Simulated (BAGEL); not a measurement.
# CH3Cl3Si (methyltrichlorosilane): RI-MP2/cc-pVDZ (density fitting with cc-pvqz-jkfit)

Aim: the energy change on altering one bond length of CH3Cl3Si (methyltrichlorosilane) at RI-MP2/cc-pVDZ (density fitting with cc-pvqz-jkfit), from 2 runs. 

The calculation is run with BAGEL 1.2.2.

### Step 1. The system as given

CH3Cl3Si: 8 atoms, total charge 0, spin state singlet. SMILES: `C[Si](Cl)(Cl)Cl`. Geometry: relaxed at PBE0-D4/def2-TZVP.

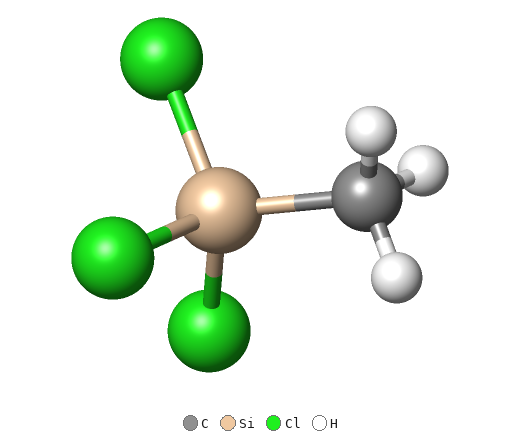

The structure, seen from a chosen angle (carbon grey, silicon light orange, chlorine green, hydrogen white).

### Step 2. The energy at RI-MP2/cc-pVDZ (density fitting with cc-pvqz-jkfit)

Input file mp2.json:

```json
{ "bagel": [

{
  "title": "molecule",
  "basis": "cc-pvdz.json",
  "df_basis": "cc-pvqz-jkfit",
  "angstrom": "true",
  "geometry": [
    { "atom": "C", "xyz": [   -0.728900,   -0.279600,    0.686100 ] },
    { "atom": "Si", "xyz": [    0.568900,    0.197900,   -0.528700 ] },
    { "atom": "Cl", "xyz": [    2.360400,   -0.640000,   -0.033600 ] },
    { "atom": "Cl", "xyz": [    0.065900,   -0.429500,   -2.402200 ] },
    { "atom": "Cl", "xyz": [    0.801200,    2.223000,   -0.573800 ] },
    { "atom": "H", "xyz": [   -0.844500,   -1.365200,    0.700800 ] },
    { "atom": "H", "xyz": [   -0.448300,    0.061100,    1.684800 ] },
    { "atom": "H", "xyz": [   -1.682600,    0.175200,    0.410800 ] }
  ]
},
{ "title": "hf" },
{ "title": "mp2", "ncore": 21 }

]}
```

The basis set cc-pVDZ is read from a file made from the Basis Set Exchange's data (not shown).

Started as:

```sh
$ BAGEL_NUM_THREADS=1 BAGEL mp2.json > mp2.out
```

The log of the run:

```text
* using 1 threads per process

  ===============================================================
  ===============================================================

  *** Geometry ***

  { "atom" : "C", "xyz" : [     -1.377421,     -0.528367,      1.296541 ] },
  { "atom" : "Si", "xyz" : [      1.075065,      0.373977,     -0.999098 ] },
  { "atom" : "Cl", "xyz" : [      4.460510,     -1.209425,     -0.063495 ] },
  { "atom" : "Cl", "xyz" : [      0.124533,     -0.811637,     -4.539500 ] },
  { "atom" : "Cl", "xyz" : [      1.514049,      4.200861,     -1.084325 ] },
  { "atom" : "H", "xyz" : [     -1.595874,     -2.579854,      1.324320 ] },
  { "atom" : "H", "xyz" : [     -0.847164,      0.115462,      3.183811 ] },
  { "atom" : "H", "xyz" : [     -3.179653,      0.331080,      0.776299 ] },

  Number of auxiliary basis functions:      851

  Since a DF basis is specified, we compute 2- and 3-index integrals:
    o Being stored without compression. Storage requirement is 0.069 GB

  Number of basis functions:      101
  Number of electrons      :       74

    * METHOD: MOLECULE                             0.68

  *** RHF ***

  === Nuclear Repulsion ===
   440.2973336455

      * DIIS with orbital gradients will be used.

  === RHF iteration (cc-pvdz.json) ===
      0      -1707.12318609          0.00862874           0.26
      1      -1707.22024594          0.00332974           0.27
      2      -1707.23152823          0.00094697           0.25
      3      -1707.23255471          0.00014894           0.25
      4      -1707.23258478          0.00003301           0.28
      5      -1707.23258671          0.00001176           0.26
      6      -1707.23258687          0.00000348           0.23
      7      -1707.23258689          0.00000091           0.23
      8      -1707.23258690          0.00000024           0.23
      9      -1707.23258690          0.00000007           0.28
     10      -1707.23258690          0.00000001           0.25
     11      -1707.23258690          0.00000000           0.23
    * SCF iteration converged.

    * Permanent dipole moment:
           (    0.637855,     0.234971,    -0.596960) a.u.

    * METHOD: HF                                   3.48

  *** RHF ***

  === Nuclear Repulsion ===
   440.2973336455

      * DIIS with orbital gradients will be used.

  === RHF iteration (cc-pvdz.json) ===
      0      -1707.23258690          0.00000000           0.24
    * SCF iteration converged.

    * Permanent dipole moment:
           (    0.637855,     0.234971,    -0.596960) a.u.

  === DF-MP2 calculation ===

    * freezing 21 orbitals
    * 3-index integral transformation done
    * assembly done

      MP2 correlation energy:   -0.6370640107      0.09

      MP2 total energy:       -1707.8696509061

    * METHOD: MP2                                  0.58

  ===============================================================
```

It took 5.7 s on 1 thread of Intel Xeon 6975P-C (Granite Rapids), shared host; peak memory 0.26 GiB.

### Step 3. The distorted shape at the same level

Input file mp2.json:

```json
{ "bagel": [

{
  "title": "molecule",
  "basis": "cc-pvdz.json",
  "df_basis": "cc-pvqz-jkfit",
  "angstrom": true,
  "geometry": [
    { "atom": "C", "xyz": [   -0.326503,    0.222316,    2.184889 ] },
    { "atom": "Si", "xyz": [    0.971297,    0.699816,    0.970089 ] },
    { "atom": "Cl", "xyz": [    2.762797,   -0.138084,    1.465189 ] },
    { "atom": "Cl", "xyz": [    0.065900,   -0.429500,   -2.402200 ] },
    { "atom": "Cl", "xyz": [    1.203597,    2.724916,    0.924989 ] },
    { "atom": "H", "xyz": [   -0.442103,   -0.863284,    2.199589 ] },
    { "atom": "H", "xyz": [   -0.045903,    0.563016,    3.183589 ] },
    { "atom": "H", "xyz": [   -1.280203,    0.677116,    1.909589 ] }
  ]
},
{
  "title": "hf"
},
{
  "title": "mp2",
  "ncore": 21
}

]}
```

The basis set cc-pVDZ is read from a file made from the Basis Set Exchange's data (not shown).

Started as:

```sh
$ BAGEL_NUM_THREADS=1 BAGEL mp2.json > mp2.out
```

The log of the run:

```text
* using 1 threads per process

  ===============================================================
  ===============================================================

  *** Geometry ***

  { "atom" : "C", "xyz" : [     -0.617001,      0.420116,      4.128842 ] },
  { "atom" : "Si", "xyz" : [      1.835485,      1.322461,      1.833203 ] },
  { "atom" : "Cl", "xyz" : [      5.220930,     -0.260941,      2.768806 ] },
  { "atom" : "Cl", "xyz" : [      0.124533,     -0.811637,     -4.539500 ] },
  { "atom" : "Cl", "xyz" : [      2.274469,      5.149345,      1.747976 ] },
  { "atom" : "H", "xyz" : [     -0.835454,     -1.631370,      4.156621 ] },
  { "atom" : "H", "xyz" : [     -0.086744,      1.063946,      6.016111 ] },
  { "atom" : "H", "xyz" : [     -2.419233,      1.279564,      3.608600 ] },

  Number of auxiliary basis functions:      851

  Since a DF basis is specified, we compute 2- and 3-index integrals:
    o Being stored without compression. Storage requirement is 0.069 GB

  Number of basis functions:      101
  Number of electrons      :       74

    * METHOD: MOLECULE                             0.68

  *** RHF ***

  === Nuclear Repulsion ===
   377.6722794062

      * DIIS with orbital gradients will be used.

  === RHF iteration (cc-pvdz.json) ===
      0      -1706.89312577          0.00870616           0.28
      1      -1707.02016969          0.00534879           0.26
      2      -1707.06364225          0.00140639           0.24
      3      -1707.06635954          0.00048446           0.24
      4      -1707.06666243          0.00007612           0.31
      5      -1707.06668199          0.00003120           0.27
      6      -1707.06668564          0.00001156           0.30
      7      -1707.06668637          0.00000398           0.24
      8      -1707.06668644          0.00000121           0.24
      9      -1707.06668644          0.00000042           0.27
     10      -1707.06668644          0.00000024           0.30
     11      -1707.06668644          0.00000014           0.29
     12      -1707.06668644          0.00000007           0.27
     13      -1707.06668644          0.00000003           0.29
     14      -1707.06668644          0.00000001           0.26
    * SCF iteration converged.

    * Permanent dipole moment:
           (   -0.238769,    -0.860656,    -3.873544) a.u.

    * METHOD: HF                                   4.45

  *** RHF ***

  === Nuclear Repulsion ===
   377.6722794062

      * DIIS with orbital gradients will be used.

  === RHF iteration (cc-pvdz.json) ===
      0      -1707.06668644          0.00000000           0.24
    * SCF iteration converged.

    * Permanent dipole moment:
           (   -0.238768,    -0.860656,    -3.873542) a.u.

  === DF-MP2 calculation ===

    * freezing 21 orbitals
    * 3-index integral transformation done
    * assembly done

      MP2 correlation energy:   -0.6462709042      0.09

      MP2 total energy:       -1707.7129573478

    * METHOD: MP2                                  0.65

  ===============================================================
```

Wall time 6.6 s (1 thread of Intel Xeon 6975P-C (Granite Rapids), shared host); peak memory 0.26 GiB.

### Step 4. What came out

At RI-MP2/cc-pVDZ (density fitting with cc-pvqz-jkfit), 21 core orbitals frozen:

| quantity | value |
| --- | --- |
| first shape: total energy | -1707.86965 Eh |
| first shape: correlation energy (21 core orbitals frozen) | -637.1 mEh |
| distorted shape: total energy | -1707.71296 Eh |
| distorted shape: correlation energy (21 core orbitals frozen) | -646.3 mEh |
| energy change with the Si2–Cl4 bond stretched from 2.039 to 3.670 Å | 4.264 eV |

One bond (distorted shape) is far stretched, which a spin-restricted single reference describes badly; perturbation theory on it can break down and give far too much correlation. With the Si2–Cl4 bond stretched from 2.039 to 3.670 Å the energy rises by 4.26 eV (411 kJ/mol). The first shape isn't relaxed at this level, so the change isn't measured from a minimum. A restricted reference can't describe the breaking bond well at this length.
